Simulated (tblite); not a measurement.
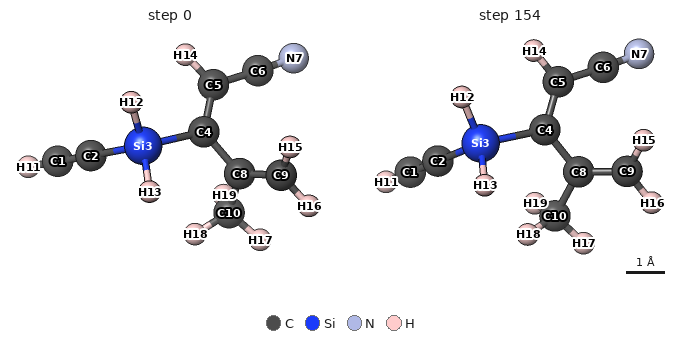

The structure of C8H9NSi before (left) and after (right) a relaxation, at one scale.

Style: ball-and-stick. Shown face on.

These are results of tblite, GFN2-xTB geometry optimisation, gas phase, not measurements. 

> Summarise the run.

The energy falls by 15.8 kJ/mol in 154 geometry steps. The largest move after the best rigid fit is that of H19, 0.86 Å. By element the largest moves are H 0.86 Å, C 0.55 Å, N 0.46 Å, Si 0.10 Å. Among the contacts that change: C2–Si3 1.893 → 1.851 Å, C9–H16 1.099 → 1.077 Å, Si3–H13 1.487 → 1.467 Å, C5–C6 1.423 → 1.405 Å. Bond angles that change, for instance: Si3–C4–C8 116.0° → 119.4°, H12–Si3–H13 109.3° → 112.3°, C5–C4–C8 123.3° → 121.1°. Among other motions, groups turn about C4–C8 by about 30°. Cost: 2.4 s on 1 thread of Arm Neoverse N1, with other jobs on the host.
